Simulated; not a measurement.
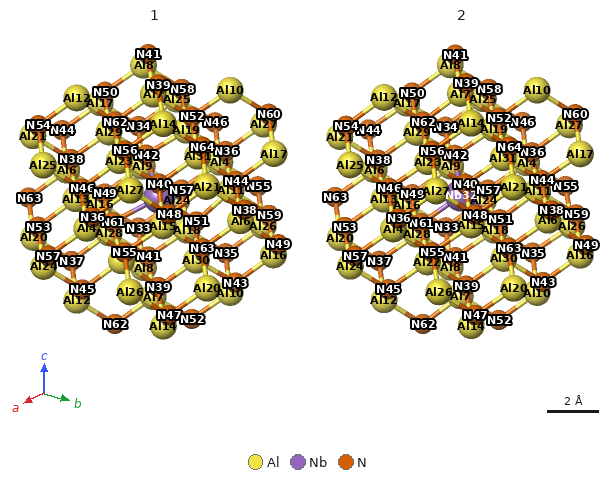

Two geometries of a defect cell of composition Al$_{31}$NbN$_{32}$ (cell charge −1), drawn at one scale. One is the start of a relaxation, the other its converged end. The picture is a ball-and-stick view of the atoms within 5.8 Å of the atom that moves most (axes of the cell of the calculation (origin shifted)), seen from a free direction.

Computed with DFT, PBEsol, PAW, plane waves. Set-up: plane-wave cutoff 420 eV; k-point mesh 1 × 1 × 1; mesh shifted by (0.25, 0.25, 0.25); collinear spin; atoms relaxed in a fixed cell; force threshold 0.03 eV/Å; at most 80 steps.

Which of the two is the end point?

Structure 1 is the relaxed one. Over 14 accepted moves (16 points after the start) the energy falls by 1.518 eV per cell of the calculation. The largest force component goes from 1.6 to 0.021 eV/Å. The line search rejected the trial step at point 8 of the run. 1 step only repeated the SCF at the same geometry. The atom that moves furthest is Nb32 (0.27 Å along +b). Largest moves by element: Nb 0.27 Å, N 0.17 Å, Al 0.10 Å. The cell stays as it was. Near-neighbour distances that change, for instance: Nb32–N42 1.929 → 2.158 Å, Nb32–N61 1.948 → 2.158 Å, Al19–N58 1.862 → 1.953 Å, Al26–N47 1.831 → 1.899 Å. Among the angles between lasting bonds that change: N42–Nb32–N61 108.7° → 92.4°, N40–Nb32–N51 110.7° → 123.3°, Al22–N61–Nb32 108.1° → 95.9°. The program noted that the starting moments weren't kept. Cost: 14 s on 1 × NVIDIA GB200 with 8 threads of Arm Neoverse-V2, peak memory 1.7 GiB.

Limits of the set-up: the cell is charged, on a uniform background, and energies carry no finite-size correction.
